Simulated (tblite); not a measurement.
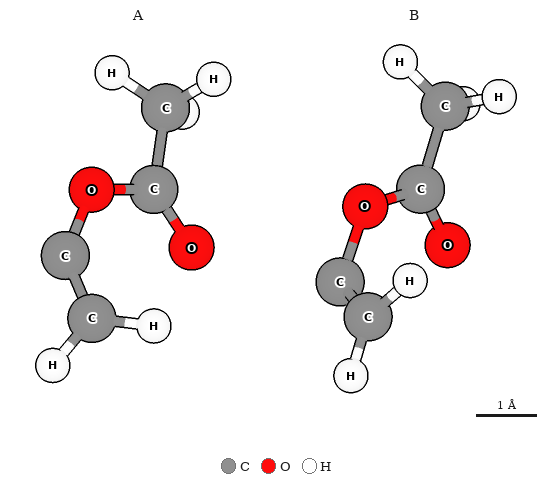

Two geometries of C$_{4}$H$_{5}$O$_{2}$ (multiplicity 2), drawn at one scale. One is the start of a relaxation, the other its converged end. A ball-and-stick model, seen from a free direction.

All numbers below come from GFN2-xTB geometry optimisation, gas phase in tblite. 

Q: Which one is relaxed?

A: Structure A is the relaxed one. An H atom moves most after the best rigid fit: 0.95 Å. By element the largest moves are H 0.95 Å, O 0.72 Å, C 0.57 Å. Some distances before and after: C–O 1.261 → 1.200 Å, C–O 1.374 → 1.318 Å, C–C 1.335 → 1.298 Å, C–H 1.119 → 1.087 Å. Bond angles that change, for instance: C–C–O 118.1° → 140.0°, O–C–C 120.9° → 110.1°, C–C–H 114.3° → 122.8°. Among other motions, groups turn about C–O by about 55°. After 77 geometry steps the energy has fallen by 15.5 kcal/mol. The run took 0.46 s on 1 thread of Arm Neoverse N1, on a shared host.
